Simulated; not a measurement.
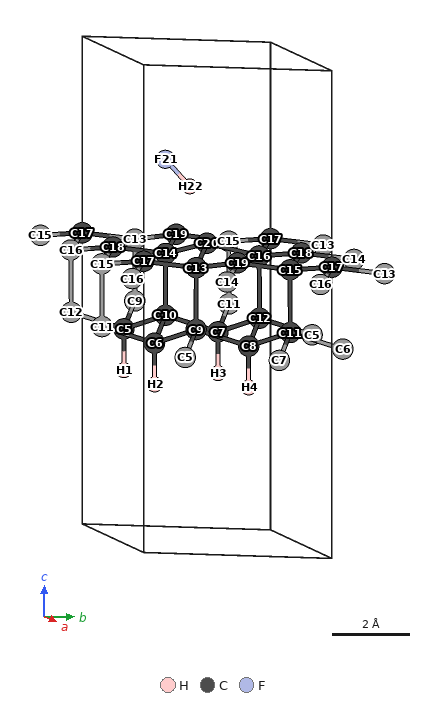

*The structure as given in the input (ball-and-stick view of the cell of the calculation, with the vacuum cut short, seen slightly off an axis; neighbours outside the cell are drawn fainter; atoms are numbered from 1 in the order of the input). An atom can appear more than once, as a periodic image.*

Nudged elastic band of C$_{16}$H$_{5}$F (part 1 of 2)

The run: nudged elastic band of C$_{16}$H$_{5}$F (slab, 22 atoms in the cell). Method and program: DFT PBE-D3(BJ), scalar-relativistic, plane waves, PAW, PAW set soft_1, no spin polarisation.

The run did not end well. The input holds or restrains some coordinates. It belongs to a series of runs on one base structure; here: band between the two ends. Figures and captions count atoms from 1; the log counts them from 0 in places.

Input file:
```yaml
crystal:
  lattice:
    - [5.048742, 0.0, 0.0]
    - [2.524371, 4.372339, 0.0]
    - [0.0, 0.0, 16.676426]
  atoms:
    - { symbol: H, position: [0.1666667, 0.1666667, 0.0599649] }
    - { symbol: H, position: [0.6666667, 0.1666667, 0.0599649] }
    - { symbol: H, position: [0.1666667, 0.6666667, 0.0599649] }
    - { symbol: H, position: [0.6666667, 0.6666667, 0.0599649] }
    - { symbol: C, position: [0.1666667, 0.1666667, 0.1259263] }
    - { symbol: C, position: [0.6666667, 0.1666667, 0.1259263] }
    - { symbol: C, position: [0.1666667, 0.6666667, 0.1259263] }
    - { symbol: C, position: [0.6666667, 0.6666667, 0.1259263] }
    - { symbol: C, position: [-0.1666667, 0.3333333, 0.1568253] }
    - { symbol: C, position: [0.3333333, 0.3333333, 0.1568253] }
    - { symbol: C, position: [-0.1666667, 0.8333333, 0.1568253] }
    - { symbol: C, position: [0.3333333, 0.8333333, 0.1568253] }
    - { symbol: C, position: [-0.16828509, 0.33441631, 0.25551873] }
    - { symbol: C, position: [0.33378039, 0.33440476, 0.25551179] }
    - { symbol: C, position: [-0.16619166, 0.83224995, 0.25691736] }
    - { symbol: C, position: [0.33484168, 0.83024997, 0.25633407] }
    - { symbol: C, position: [0.00044019, -3.979e-05, 0.270225] }
    - { symbol: C, position: [0.4994994, -4.608e-05, 0.27029022] }
    - { symbol: C, position: [0.00053944, 0.4988248, 0.27252669] }
    - { symbol: C, position: [0.50026839, 0.49935453, 0.281012] }
    - { symbol: F, position: [-0.36617808, 0.23507514, 0.41860807] }
    - { symbol: H, position: [-0.4443408, 0.39006783, 0.37321941] }
basis:
  ecutwfc: 420.0
kpoints:
  mp_grid: { grid: [3, 3, 1] }
hamiltonian:
  xc: pbe
  dispersion: d3bj
  pseudopotentials: { kind: paw, paw: { folder: soft_1 } }
scf:
  occupations: { method: fermi_dirac, width: 0.02 }
  lower_state_search: "off"
neb:
  images: 5
  f_tol: 0.05
  initial_path: idpp
  max_iterations: 19
  constraints: [{ sites: [0, 1, 2, 3, 4, 5, 6, 7, 8, 9, 10, 11] }]
  final_atoms:
    - { symbol: H, position: [0.16666669, 0.16666664, 0.05996489] }
    - { symbol: H, position: [0.66666674, 0.16666664, 0.05996489] }
    - { symbol: H, position: [0.1666667, 0.66666667, 0.05996489] }
    - { symbol: H, position: [0.66666675, 0.66666664, 0.05996489] }
    - { symbol: C, position: [0.16666669, 0.16666664, 0.12592626] }
    - { symbol: C, position: [0.66666674, 0.16666664, 0.12592626] }
    - { symbol: C, position: [0.1666667, 0.66666667, 0.12592626] }
    - { symbol: C, position: [0.66666675, 0.66666664, 0.12592626] }
    - { symbol: C, position: [-0.16666666, 0.33333332, 0.15682528] }
    - { symbol: C, position: [0.33333338, 0.33333332, 0.15682528] }
    - { symbol: C, position: [-0.16666665, 0.83333334, 0.15682528] }
    - { symbol: C, position: [0.3333334, 0.83333331, 0.15682528] }
    - { symbol: C, position: [-0.17514308, 0.33842805, 0.25063261] }
    - { symbol: C, position: [0.32922335, 0.33538833, 0.2559771] }
    - { symbol: C, position: [-0.17514307, 0.83671502, 0.25063261] }
    - { symbol: C, position: [0.32865461, 0.8356727, 0.25316867] }
    - { symbol: C, position: [-0.01010173, 0.00505086, 0.28017267] }
    - { symbol: C, position: [0.49175268, 0.00412498, 0.27182437] }
    - { symbol: C, position: [-0.00942318, 0.50471159, 0.28185062] }
    - { symbol: C, position: [0.49175269, 0.50412235, 0.27182437] }
    - { symbol: F, position: [-0.01812332, 0.00906166, 0.36439816] }
    - { symbol: H, position: [-0.01733609, -0.49133195, 0.34750907] }
  order_check: false
```

Hardware: 1 thread of Arm Neoverse N1, 24 GiB of memory available, shared host.

Command:
```bash
dft run input.yaml --threads 1 --pin off --max-ram 3072MiB --backend cpu --events-out ev --progress --plain --runs-dir out
```

Output:
```
Warning: neb: disabling space-group detection — the band's intermediate images generally break the endpoint symmetry, so no spatial operation reduces the k-mesh or symmetrises the density, except that a semilocal band can use its path's symmetry ahead of convergence; time reversal is kept, so that k and −k are solved as one point where they differ and the mesh holds both, and exact exchange and, on two spinor components, a DFT+U term hold to it where the run has them: on two components no moment then forms, and a state that bears one, which a typed moment (crystal.atoms[].spin; refused beside efield: under a hybrid functional) reaches, can lie lower, under hf by electronvolts; crystal.symmetry.detect: false (a key that needs symmetry detection or time reversal refuses this as the deck is read) with time_reversal: false beside it drops time reversal too
Warning: between the path's two end points as given, atom 21 moves 3.878 Å, but a periodic copy of its final position lies 2.546 Å from its initial position (atoms with a nearer copy: 1). The path is placed between the positions as given. If the final geometry was wrapped back into the cell, it goes the long way round and its barrier is wrong: give each position of final_atoms that was wrapped, be it another atom's, in the copy that is meant, in a crystal or on a slab the one nearest to the atom's initial position, of atoms alone in their cell the one beside the others as in crystal.atoms, all in one place with crystal.atoms. If the atom really moves that far, or all atoms stand shifted by as much, ignore this warning
Engine: dft, aarch64-unknown-linux-gnu
Pseudopotentials: kind: paw
Pseudopotential: H, paw, valence charge 1, recommended cutoff 420 eV (normal), [file]
Pseudopotential: C, paw, valence charge 4, recommended cutoff 420 eV (normal), [file]
Pseudopotential: F, paw, valence charge 7, recommended cutoff 420 eV (normal), [file]
Functional definition: PBE
  parameter kappa = 0.804
  parameter beta = 0.06672455060314922
  exchange = pbe_x(kappa = kappa, mu = beta*pi^2/3)
  correlation = pbe_c(beta = beta)
NEB image 0
Crystal: 22 atoms, lattice volume = 368.129 Å³
Basis set: ecut = 420 eV, 7249 PW (Γ), exchange–correlation on 72×72×240 points (8 copies of the dense FFT grid, shifted against one another)
Bands: 60, of which v1, the nominal top of the filled ones, is band 38 counted from 1 (37 counted from 0)
Symmetry: 1 space group operations
k-points: 5 of 9 (time reversal used)
Non-local potential: H, projectors of the file, l = 0: 2, l = 1: 1
Non-local potential: C, projectors of the file, l = 0: 2, l = 1: 2, l = 2: 1
Non-local potential: F, projectors of the file, l = 0: 2, l = 1: 2, l = 2: 1
PAW form: soft (Blöchl's): semilocal exchange-correlation on the pseudo side does not see the compensation charge
PAW one-centre angular grid: H, 110 points (default); XC on 64 Gauss nodes
PAW one-centre angular grid: C, 110 points (default); XC on 64 Gauss nodes
PAW one-centre angular grid: F, 110 points (default); XC on 64 Gauss nodes
Initial wavefunctions: pseudopotential atomic-orbital guess
Functional: x = pbe(κ = 0.804, μ = 0.2195149727645171), c = pbe(β = 0.06672455060314922)
SCF iter   1: F=—  HF=-4904.420938 eV  |F-HF|=—  |Δ(HF+E_count)|=         —  Δρ=8.15e-2  dr2=2.27e1  ethr=3.10e-3  ⟨swp⟩=9.0  Hψ=1557  notcnv=0  defer=53
preconditioner: auto → LDOS  [insulator: Δε(μ)=0.122 eV  Ē_g=16.545 eV  σ=0.020 eV  W_gap=0.57  n_scr=64 (ndim 8)  ℏωp=16.9 eV  f_vac=0.555  D(μ)=7.24/eV (n_scr^D=52)  ε∞_Penn≈2.0  β→1.0]
SCF iter   2: F=—  HF=-4898.161641 eV  |F-HF|=—  |Δ(HF+E_count)|=    6.26e0  Δρ=4.09e-2  dr2=7.81e0  ethr=3.10e-3  ⟨swp⟩=5.2  Hψ=751  notcnv=0  defer=82
SCF iter   3: F=—  HF=-4896.631620 eV  |F-HF|=—  |Δ(HF+E_count)|=    1.53e0  Δρ=9.81e-3  dr2=3.07e-1  ethr=3.10e-3  ⟨swp⟩=4.6  Hψ=679  notcnv=0  defer=68
SCF iter   4: F=—  HF=-4896.612900 eV  |F-HF|=—  |Δ(HF+E_count)|=   1.87e-2  Δρ=3.77e-3  dr2=6.50e-2  ethr=4.04e-4  ⟨swp⟩=4.2  Hψ=599  notcnv=0  defer=68
SCF iter   5: F=—  HF=-4896.614199 eV  |F-HF|=—  |Δ(HF+E_count)|=   1.30e-3  Δρ=2.37e-3  dr2=2.90e-2  ethr=8.55e-5  ⟨swp⟩=3.0  Hψ=423  notcnv=0  defer=68
SCF iter   6: F=—  HF=-4896.612655 eV  |F-HF|=—  |Δ(HF+E_count)|=   1.54e-3  Δρ=1.32e-3  dr2=1.04e-2  ethr=3.82e-5  ⟨swp⟩=3.0  Hψ=409  notcnv=0  defer=68
SCF iter   7: F=—  HF=-4896.611828 eV  |F-HF|=—  |Δ(HF+E_count)|=   8.26e-4  Δρ=6.48e-4  dr2=3.12e-3  ethr=1.36e-5  ⟨swp⟩=3.8  Hψ=417  notcnv=0  defer=68
SCF iter   8: F=—  HF=-4896.611682 eV  |F-HF|=—  |Δ(HF+E_count)|=   1.46e-4  Δρ=3.07e-4  dr2=8.45e-4  ethr=4.10e-6  ⟨swp⟩=4.2  Hψ=423  notcnv=0  defer=68
SCF iter   9: F=—  HF=-4896.611598 eV  |F-HF|=—  |Δ(HF+E_count)|=   8.48e-5  Δρ=1.56e-4  dr2=2.04e-4  ethr=1.11e-6  ⟨swp⟩=2.8  Hψ=430  notcnv=0  defer=68
SCF iter  10: F=—  HF=-4896.611580 eV  |F-HF|=—  |Δ(HF+E_count)|=   1.81e-5  Δρ=7.58e-5  dr2=3.76e-5  ethr=2.69e-7  ⟨swp⟩=2.8  Hψ=431  notcnv=0  defer=68
SCF iter  11: F=—  HF=-4896.611473 eV  |F-HF|=—  |Δ(HF+E_count)|=   1.07e-4  Δρ=3.63e-5  dr2=5.57e-6  ethr=4.94e-8  ⟨swp⟩=2.8  Hψ=494  notcnv=0  defer=68
SCF iter  12: F=—  HF=-4896.611473 eV  |F-HF|=—  |Δ(HF+E_count)|=   7.10e-7  Δρ=1.37e-5  dr2=8.56e-7  ethr=7.33e-9  ⟨swp⟩=2.6  Hψ=457  notcnv=0  defer=68
SCF iter  13: F=—  HF=-4896.611474 eV  |F-HF|=—  |Δ(HF+E_count)|=   5.13e-7  Δρ=5.63e-6  dr2=1.35e-7  ethr=1.13e-9  ⟨swp⟩=2.0  Hψ=366  notcnv=0  defer=68
SCF iter  14: F=-4896.611474 eV  HF=-4896.611474 eV  |F-HF|=5.14e-9  |Δ(HF+E_count)|=   1.26e-7  Δρ=3.14e-6  dr2=4.22e-8  ethr=1.32e-10  ⟨swp⟩=5.0  Hψ=992  notcnv=0
SCF 1 converged in 14 iterations: F = -4896.611474 eV  dr2 = 4.22e-8
  greatest PAW one-centre occupation: 0.930 electrons in one spin orbital (limit 2), on the F atom at site 20 (counted from 0), in its partial waves of l = 0
NSCF: frozen V_eff on 5 k-points
NEB image 6
Initial density: superposition of atomic densities (neutral atoms: chi_scale 0, normalization atom)
SCF iter   1: F=—  HF=-4907.798074 eV  |F-HF|=—  |Δ(HF+E_count)|=         —  Δρ=8.18e-2  dr2=2.22e1  ethr=3.10e-3  ⟨swp⟩=8.2  Hψ=1569  notcnv=0  defer=58
preconditioner: auto → Resta (q_TF=auto, 2.097 Å⁻¹)  ε∞=2.0  [insulator: Δε(μ)=0.422 eV  Ē_g=16.913 eV  σ=0.020 eV  W_gap=1.00  n_scr=64 (ndim 8)  ℏωp=16.9 eV  f_vac=0.569  D(μ)=0.00/eV (n_scr^D=0)  ε∞_Penn≈2.0  vacuum switching on, ρ_ref=2.1e-2 e/Å³]
SCF iter   2: F=—  HF=-4900.977872 eV  |F-HF|=—  |Δ(HF+E_count)|=    6.82e0  Δρ=3.78e-2  dr2=3.68e0  ethr=3.10e-3  ⟨swp⟩=4.8  Hψ=641  notcnv=0  defer=71
preconditioner: auto → LDOS  [insulator: Δε(μ)=0.143 eV  Ē_g=16.202 eV  σ=0.020 eV  W_gap=0.94  n_scr=64 (ndim 8)  ℏωp=16.9 eV  f_vac=0.582  D(μ)=0.84/eV (n_scr^D=2)  ε∞_Penn≈2.1  β→1.0]
SCF iter   3: F=—  HF=-4900.134630 eV  |F-HF|=—  |Δ(HF+E_count)|=   8.43e-1  Δρ=1.36e-2  dr2=6.78e-1  ethr=3.10e-3  ⟨swp⟩=4.6  Hψ=532  notcnv=0  defer=70
SCF iter   4: F=—  HF=-4899.954031 eV  |F-HF|=—  |Δ(HF+E_count)|=   1.81e-1  Δρ=4.50e-3  dr2=1.35e-1  ethr=8.92e-4  ⟨swp⟩=3.6  Hψ=577  notcnv=0  defer=74
SCF iter   5: F=—  HF=-4899.937605 eV  |F-HF|=—  |Δ(HF+E_count)|=   1.64e-2  Δρ=2.11e-3  dr2=3.55e-2  ethr=1.77e-4  ⟨swp⟩=3.6  Hψ=490  notcnv=0  defer=74
SCF iter   6: F=—  HF=-4899.935106 eV  |F-HF|=—  |Δ(HF+E_count)|=   2.50e-3  Δρ=1.60e-3  dr2=1.50e-2  ethr=4.68e-5  ⟨swp⟩=3.4  Hψ=476  notcnv=0  defer=74
SCF iter   7: F=—  HF=-4899.933282 eV  |F-HF|=—  |Δ(HF+E_count)|=   1.82e-3  Δρ=8.49e-4  dr2=4.79e-3  ethr=1.98e-5  ⟨swp⟩=2.8  Hψ=456  notcnv=0  defer=74
SCF iter   8: F=—  HF=-4899.932669 eV  |F-HF|=—  |Δ(HF+E_count)|=   6.13e-4  Δρ=3.84e-4  dr2=8.01e-4  ethr=6.30e-6  ⟨swp⟩=3.8  Hψ=411  notcnv=0  defer=74
SCF iter   9: F=—  HF=-4899.932560 eV  |F-HF|=—  |Δ(HF+E_count)|=   1.10e-4  Δρ=1.42e-4  dr2=1.08e-4  ethr=1.05e-6  ⟨swp⟩=2.0  Hψ=433  notcnv=0  defer=74
SCF iter  10: F=—  HF=-4899.932562 eV  |F-HF|=—  |Δ(HF+E_count)|=   2.35e-6  Δρ=6.85e-5  dr2=1.97e-5  ethr=1.42e-7  ⟨swp⟩=3.0  Hψ=433  notcnv=0  defer=70
[...]
  greatest PAW one-centre occupation: 0.931 electrons in one spin orbital (limit 2), on the F atom at site 20 (counted from 0), in its partial waves of l = 0
NSCF: frozen V_eff on 5 k-points
NEB end point (image 0): max|allowed force component| = 1.984e-2 eV/Å (the criterion of neb.relax_end_points is 1.000e-2)
NEB end point (image 6): max|allowed force component| = 1.236e-2 eV/Å (the criterion of neb.relax_end_points is 1.000e-2)
NEB image 1
preconditioner: auto → LDOS  [insulator: Δε(μ)=0.139 eV  Ē_g=16.348 eV  σ=0.020 eV  W_gap=0.72  n_scr=64 (ndim 8)  ℏωp=16.9 eV  f_vac=0.550  D(μ)=9.03/eV (n_scr^D=64)  ε∞_Penn≈2.1  β→1.0]
NEB image 2
preconditioner: auto → LDOS  [insulator: Δε(μ)=0.124 eV  Ē_g=16.254 eV  σ=0.020 eV  W_gap=0.60  n_scr=64 (ndim 8)  ℏωp=16.9 eV  f_vac=0.549  D(μ)=7.52/eV (n_scr^D=52)  ε∞_Penn≈2.1  β→1.0]
  greatest PAW one-centre occupation: 0.932 electrons in one spin orbital (limit 2), on the F atom at site 20 (counted from 0), in its partial waves of l = 0
NEB image 3
preconditioner: auto → LDOS  [insulator: Δε(μ)=0.090 eV  Ē_g=16.175 eV  σ=0.020 eV  W_gap=0.55  n_scr=64 (ndim 8)  ℏωp=16.9 eV  f_vac=0.549  D(μ)=7.24/eV (n_scr^D=52)  ε∞_Penn≈2.1  β→1.0]
  greatest PAW one-centre occupation: 0.934 electrons in one spin orbital (limit 2), on the F atom at site 20 (counted from 0), in its partial waves of l = 0
NEB image 4
preconditioner: auto → Resta (q_TF=auto, 2.097 Å⁻¹)  ε∞=2.1  [insulator: Δε(μ)=0.283 eV  Ē_g=16.170 eV  σ=0.020 eV  W_gap=1.00  n_scr=64 (ndim 8)  ℏωp=16.9 eV  f_vac=0.552  D(μ)=0.03/eV (n_scr^D=0)  ε∞_Penn≈2.1  vacuum switching on, ρ_ref=1.9e-2 e/Å³]
preconditioner: auto → LDOS  [insulator: Δε(μ)=0.149 eV  Ē_g=15.390 eV  σ=0.020 eV  W_gap=0.94  n_scr=64 (ndim 8)  ℏωp=16.9 eV  f_vac=0.563  D(μ)=1.16/eV (n_scr^D=4)  ε∞_Penn≈2.2  β→1.0]
  greatest PAW one-centre occupation: 0.935 electrons in one spin orbital (limit 2), on the F atom at site 20 (counted from 0), in its partial waves of l = 0
NEB image 5
preconditioner: auto → Resta (q_TF=auto, 2.097 Å⁻¹)  ε∞=2.1  [insulator: Δε(μ)=0.434 eV  Ē_g=16.420 eV  σ=0.020 eV  W_gap=1.00  n_scr=64 (ndim 8)  ℏωp=16.9 eV  f_vac=0.559  D(μ)=0.00/eV (n_scr^D=0)  ε∞_Penn≈2.1  vacuum switching on, ρ_ref=2.0e-2 e/Å³]
  greatest PAW one-centre occupation: 0.933 electrons in one spin orbital (limit 2), on the F atom at site 20 (counted from 0), in its partial waves of l = 0
NEB iter   1: max|band force component| = 3.985e0 eV/Å  barrier→ = 2.9054 eV  barrier← = 6.2264 eV  Δτ_max = 0.2000 Å  (97 SCF iters)
NEB image 1
Initial density: handed on by an earlier stage of this run
Initial wavefunctions: those handed on with the density
preconditioner: auto → LDOS  [insulator: Δε(μ)=0.106 eV  Ē_g=15.254 eV  σ=0.020 eV  W_gap=0.75  n_scr=64 (ndim 8)  ℏωp=16.9 eV  f_vac=0.585  D(μ)=9.86/eV (n_scr^D=64)  ε∞_Penn≈2.2  β→1.0]
NEB image 2
preconditioner: auto → LDOS  [insulator: Δε(μ)=0.113 eV  Ē_g=15.163 eV  σ=0.020 eV  W_gap=0.67  n_scr=64 (ndim 8)  ℏωp=16.9 eV  f_vac=0.581  D(μ)=8.80/eV (n_scr^D=52)  ε∞_Penn≈2.2  β→1.0]
NEB image 3
preconditioner: auto → LDOS  [insulator: Δε(μ)=0.082 eV  Ē_g=15.118 eV  σ=0.020 eV  W_gap=0.56  n_scr=64 (ndim 8)  ℏωp=16.9 eV  f_vac=0.579  D(μ)=8.34/eV (n_scr^D=52)  ε∞_Penn≈2.2  β→1.0]
NEB image 4
preconditioner: auto → Resta (q_TF=auto, 2.097 Å⁻¹)  ε∞=2.2  [insulator: Δε(μ)=0.212 eV  Ē_g=15.101 eV  σ=0.020 eV  W_gap=0.99  n_scr=64 (ndim 8)  ℏωp=16.9 eV  f_vac=0.580  D(μ)=0.18/eV (n_scr^D=0)  ε∞_Penn≈2.2  vacuum switching on, ρ_ref=1.7e-2 e/Å³]
NEB image 5
preconditioner: auto → LDOS  [insulator: Δε(μ)=0.107 eV  Ē_g=15.322 eV  σ=0.020 eV  W_gap=0.86  n_scr=64 (ndim 8)  ℏωp=16.9 eV  f_vac=0.589  D(μ)=1.92/eV (n_scr^D=4)  ε∞_Penn≈2.2  β→1.0]
NEB iter   2: max|band force component| = 3.673e0 eV/Å  barrier→ = 1.7081 eV  barrier← = 5.0290 eV  Δτ_max = 0.2000 Å  (54 SCF iters)
[... from here on the SCF iterations and repeated set-up lines of each step are left out, up to the last step ...]
NEB image 1
NEB image 2
NEB image 3
NEB image 4
NEB image 5
NEB iter   3: max|band force component| = 1.171e1 eV/Å  barrier→ = 1.3443 eV  barrier← = 4.6653 eV  Δτ_max = 0.1044 Å  (58 SCF iters)
NEB image 1
NEB image 2
NEB image 3
NEB image 4
NEB image 5
NEB iter   4: max|band force component| = 1.609e0 eV/Å  barrier→ = 0.6742 eV  barrier← = 3.9952 eV  Δτ_max = 0.2000 Å  (49 SCF iters)
NEB image 1
NEB image 2
NEB image 3
NEB image 4
NEB image 5
NEB iter   5: max|band force component| = 4.070e0 eV/Å  barrier→ = 0.2867 eV  barrier← = 3.6077 eV  Δτ_max = 0.1017 Å  (56 SCF iters)
NEB image 1
NEB image 2
NEB image 3
NEB image 4
NEB image 5
NEB iter   6: max|band force component| = 4.067e0 eV/Å  barrier→ = 0.2465 eV  barrier← = 3.5674 eV  Δτ_max = 0.1047 Å  (49 SCF iters)
NEB image 1
NEB image 2
NEB image 3
NEB image 4
NEB image 5
NEB iter   7: max|band force component| = 3.265e0 eV/Å  barrier→ = 0.2032 eV  barrier← = 3.5241 eV  Δτ_max = 0.2000 Å  (52 SCF iters)
NEB image 1
NEB image 2
NEB image 3
NEB image 4
NEB image 5
NEB iter   8: max|band force component| = 3.362e0 eV/Å  barrier→ = 0.1691 eV  barrier← = 3.4900 eV  Δτ_max = 0.1001 Å  (52 SCF iters)
NEB image 1
NEB image 2
NEB image 3
NEB image 4
NEB image 5
NEB iter   9: max|band force component| = 1.853e0 eV/Å  barrier→ = 0.1814 eV  barrier← = 3.5024 eV  Δτ_max = 0.1002 Å  (49 SCF iters)
NEB image 1
NEB image 2
NEB image 3
NEB image 4
NEB image 5
NEB iter  10: max|band force component| = 1.310e0 eV/Å  barrier→ = 0.1958 eV  barrier← = 3.5167 eV  Δτ_max = 0.2000 Å  (50 SCF iters)
NEB image 1
NEB image 2
NEB image 3
NEB image 4
NEB image 5
NEB iter  11: max|band force component| = 1.709e0 eV/Å  barrier→ = 0.2258 eV  barrier← = 3.5468 eV  Δτ_max = 0.0996 Å  (50 SCF iters)
NEB image 1
NEB image 2
NEB image 3
NEB image 4
NEB image 5
NEB iter  12: max|band force component| = 5.532e-1 eV/Å  barrier→ = 0.2174 eV  barrier← = 3.5383 eV  Δτ_max = 0.2000 Å  (47 SCF iters)
NEB image 1
NEB image 2
NEB image 3
NEB image 4
NEB image 5
NEB iter  13: max|band force component| = 5.749e-1 eV/Å  barrier→ = 0.2119 eV  barrier← = 3.5329 eV  CI = image 1  Δτ_max = 0.2000 Å  (43 SCF iters)
NEB image 1
NEB image 2
NEB image 3
NEB image 4
NEB image 5
NEB iter  14: max|band force component| = 5.637e-1 eV/Å  barrier→ = 0.1976 eV  barrier← = 3.5186 eV  CI = image 1  Δτ_max = 0.2000 Å  (43 SCF iters)
NEB image 1
NEB image 2
NEB image 3
NEB image 4
NEB image 5
NEB iter  15: max|band force component| = 5.316e-1 eV/Å  barrier→ = 0.1818 eV  barrier← = 3.5027 eV  CI = image 1  Δτ_max = 0.2000 Å  (42 SCF iters)
NEB image 1
NEB image 2
NEB image 3
NEB image 4
NEB image 5
NEB iter  16: max|band force component| = 4.253e-1 eV/Å  barrier→ = 0.1985 eV  barrier← = 3.5195 eV  CI = image 1  Δτ_max = 0.1961 Å  (44 SCF iters)
NEB image 1
NEB image 2
NEB image 3
NEB image 4
NEB image 5
NEB iter  17: max|band force component| = 5.634e-1 eV/Å  barrier→ = 0.2528 eV  barrier← = 3.5737 eV  CI = image 1  Δτ_max = 0.1008 Å  (48 SCF iters)
NEB image 1
NEB image 2
NEB image 3
NEB image 4
NEB image 5
NEB iter  18: max|band force component| = 7.779e-1 eV/Å  barrier→ = 0.2769 eV  barrier← = 3.5978 eV  CI = image 1  Δτ_max = 0.0994 Å  (45 SCF iters)
NEB image 1
preconditioner: auto → LDOS  [insulator: Δε(μ)=0.075 eV  Ē_g=15.280 eV  σ=0.020 eV  W_gap=0.55  n_scr=64 (ndim 8)  ℏωp=16.9 eV  f_vac=0.579  D(μ)=9.18/eV (n_scr^D=64)  ε∞_Penn≈2.2  β→1.0]
NEB image 2
preconditioner: auto → LDOS  [insulator: Δε(μ)=0.152 eV  Ē_g=15.278 eV  σ=0.020 eV  W_gap=0.64  n_scr=64 (ndim 8)  ℏωp=16.9 eV  f_vac=0.584  D(μ)=8.08/eV (n_scr^D=52)  ε∞_Penn≈2.2  β→1.0]
NEB image 3
preconditioner: auto → LDOS  [insulator: Δε(μ)=0.133 eV  Ē_g=15.332 eV  σ=0.020 eV  W_gap=0.51  n_scr=64 (ndim 8)  ℏωp=16.9 eV  f_vac=0.591  D(μ)=5.86/eV (n_scr^D=38)  ε∞_Penn≈2.2  β→1.0]
NEB image 4
preconditioner: auto → Resta (q_TF=auto, 2.097 Å⁻¹)  ε∞=2.2  [insulator: Δε(μ)=0.319 eV  Ē_g=15.498 eV  σ=0.020 eV  W_gap=1.00  n_scr=64 (ndim 8)  ℏωp=16.9 eV  f_vac=0.596  D(μ)=0.01/eV (n_scr^D=0)  ε∞_Penn≈2.2  vacuum switching on, ρ_ref=1.7e-2 e/Å³]
NEB image 5
preconditioner: auto → Resta (q_TF=auto, 2.097 Å⁻¹)  ε∞=2.2  [insulator: Δε(μ)=1.702 eV  Ē_g=15.374 eV  σ=0.020 eV  W_gap=1.00  n_scr=64 (ndim 8)  ℏωp=16.9 eV  f_vac=0.592  D(μ)=0.00/eV (n_scr^D=0)  ε∞_Penn≈2.2  vacuum switching on, ρ_ref=1.7e-2 e/Å³]
[...]
SCF iter   8: F=-4898.691980 eV  HF=-4898.691980 eV  |F-HF|=3.87e-9  |Δ(HF+E_count)|=   2.67e-7  Δρ=4.16e-6  dr2=4.54e-8  ethr=1.32e-10  ⟨swp⟩=5.0  Hψ=1068  notcnv=0
SCF 97 converged in 8 iterations: F = -4898.691980 eV  dr2 = 4.54e-8
NEB iter  19: max|band force component| = 5.088e-1 eV/Å  barrier→ = 0.2782 eV  barrier← = 3.5992 eV  CI = image 1  Δτ_max = 0.0984 Å  (45 SCF iters)
```

Run time: the PBE-D3(BJ) path search behind this (22 atoms in its input) lasted 30 min of wall time on one thread of Arm Neoverse N1. The machine was shared with other jobs. The program was a development build.
